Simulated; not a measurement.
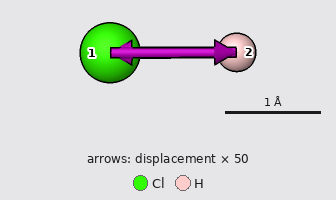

A relaxation of HCl. The starting structure is drawn; purple arrows show the displacements, 50 times their true length. The two geometries are superimposed by the best rigid fit.

A ball-and-stick model, seen face on.

It is one of the separated products of a reaction.

Level of theory: RKS PBE0-D4/def2-TZVP.

Input
```yaml
crystal:
  periodic: [false, false, false]
  atoms:
    - {symbol: Cl, position_ang: [1.722050, -1.897445, 1.715663]}
    - {symbol: H, position_ang: [1.171951, -0.963135, 0.940921]}
basis:
  gaussian: {orbitals: def2-TZVP}
hamiltonian: {xc: pbe0, dispersion: d4}
relax: {f_tol: 0.005, max_steps: 200}
```

Run as
```bash
dft run in.yaml --threads 8 --pin off --events-out ev --progress --plain --max-ram 19148MiB
```

**Describe the change and its energy.**

The energy falls by 4.09 kJ/mol in 4 geometry steps. Largest force component: 1.1 eV/Å at the start, under 0.0001 eV/Å at the end. The largest moves after the best rigid fit, 0.027 Å, are those of Cl1 and H2. By element the largest moves are H 0.027 Å, Cl 0.027 Å. Among the contacts that change: Cl1–H2 1.333 → 1.279 Å.

Timing: the PBE0-D4/def2-TZVP relaxation behind this (2 atoms in its input) took 0.6 s of wall time on 8 threads of Arm Neoverse V2. The host was shared with other jobs. The program was a development build.
